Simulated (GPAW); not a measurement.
# Charge redistribution in HCl

HCl, cubic, space group Fm3̄m (No. 225), a = 4.527 Å. The map shows the electron density less that of free, spherical, neutral atoms set at the same places, in a plane through a Cl atom and its nearest H neighbour. It comes from a PBE density from GPAW (a 550 eV cutoff and 7 × 7 × 7 k-points). The cell and the atoms were relaxed with PBE first. Red marks more electrons than in the free atoms, blue fewer; grey discs hide the 0.65 Å about each nucleus in or near the plane.

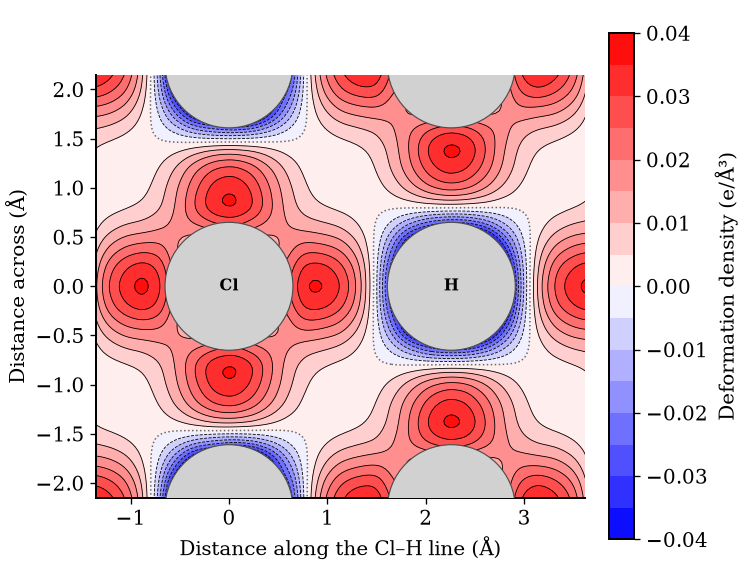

Cl and H are 2.26 Å apart. Along the line between them the deformation density peaks 0.87 Å from Cl, at 0.039 e/Å³; halfway it is 0.032 e/Å³. Counted over the region closer to an atom than to any other, the charges are Cl −0.11 e and H +0.11 e (positive where electrons were lost). Whether HCl takes this structure at room conditions isn't tested here.

Unless a measurement is named, the values are calculated.

Cost of the run (GPAW, SCF and density, PBE, HCl, 2 atoms, k-mesh 7×7×7, cutoff 550 eV): 3.8 s of wall time on 4 MPI ranks of Arm Neoverse V1, shared host.
